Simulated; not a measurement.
# Does disorder add resistance in series? Ti(0001) layers with 50 % Nb

Two lengths of the disordered region are known. What area resistance does the third give?

Set-up. Plane waves with PAW datasets at their recommended cutoffs (420 eV for most), Fermi-Dirac smearing; ballistic transmission by layer matching. The area resistance is RA = A (h/2e²)(1/T − 1/N), with T the zone-mean transmission per spin and N the lead's channels, both averaged over a few energies near the Fermi level; for magnets each spin is taken apart, with h/e², and the two conduct in parallel. Lateral cell 2x2, PBE, a fresh random draw for each length.

The runs, with one result withheld:

| length (Å) | channels N | RA (fΩ m²) |
| --- | --- | --- |
| 4.69 | 2.708 | 1.34 |
| 14.1 | 2.708 | 1.68 |
| 23.4 | 2.708 | ? |

**Fit on the rows shown.**

Ohm's law makes RA linear in the length: the slope is (1.68 − 1.34)/(14.1 − 4.69) = 0.0362 fΩ m² per Å, or 36 µΩ cm. Then 1.68 + 0.0362 × 9.37. Predicted: 2.02 fΩ m².

**The withheld run.**

2.49 fΩ m², so the prediction is 19 % too low. The three lengths together give 61 µΩ cm. Single draws scatter; these runs don't part the causes of the miss, and leave the question open.

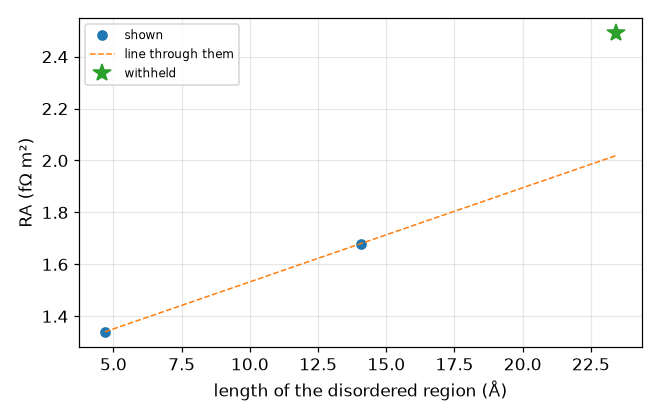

Area resistance against length.

**Limits.** The scatterers repeat sideways with the small cell. The slope is a raw one; a model of isotropic scattering puts it 1.04 times the bulk value over these lengths. Atoms sit unrelaxed on the host's lattice, and the pair may not mix at random in practice.

Wall times in the study that this comes from, which may hold more runs than are used here (SCF and transmission, PBE, k-mesh 4×4×1, cutoff 420 eV), all on 4 threads of Arm Neoverse V2, shared host:

| formula | atoms | wall time |
| --- | --- | --- |
| Ti11Nb | 48 | 8.4 min |
| Ti13Nb3 | 64 | 13 min |
| Ti3Nb | 80 | 19 min |
